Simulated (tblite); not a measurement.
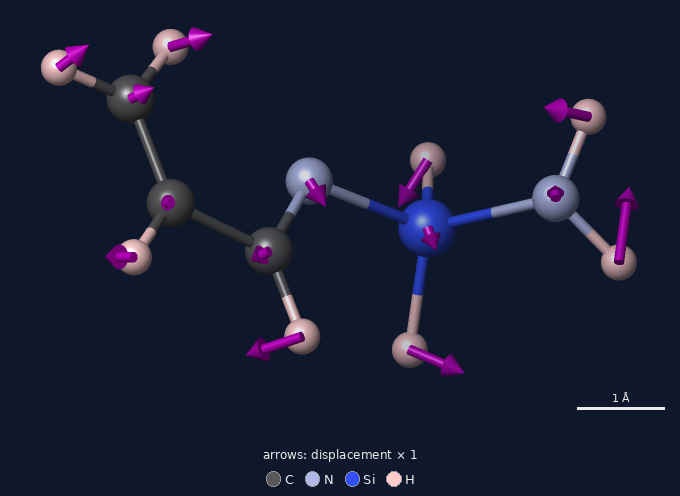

This is a relaxation of C₃H₈N₂Si. The starting structure is drawn; purple arrows show the displacements, at their true length. The two geometries are superimposed by the best rigid fit.

The picture is a ball-and-stick view, seen at a tilt.

Computed with GFN2-xTB geometry optimisation, gas phase in tblite 0.8.0. 

### Which element moves most?

Hydrogen: up to 1.02 Å, against 0.37 Å for nitrogen.

### What did the optimiser do to the structure, and how much energy did it gain?

An H atom moves most after the best rigid fit: 1.02 Å. Largest moves by element: H 1.02 Å, N 0.37 Å, C 0.34 Å, Si 0.29 Å. Among the contacts that change: N–Si 1.788 → 1.725 Å, H–N 1.053 → 1.006 Å, C–N 1.302 → 1.256 Å, C–C 1.492 → 1.458 Å. Among the angles between lasting bonds that change: C–N–Si 118.6° → 133.2°, N–Si–H 107.4° → 119.0°, N–Si–H 113.8° → 105.2°. Among other motions, groups turn about N–Si by about 45°, N–Si by about 45°. After 126 geometry steps the energy has fallen by 51.1 kJ/mol.

Time and hardware: the GFN2-xTB geometry optimisation behind this (14 atoms in its input) took 1.2 s on one thread of Arm Neoverse N1, with a peak memory of 0.18 GiB. The host was shared with other jobs, which can slow a run.
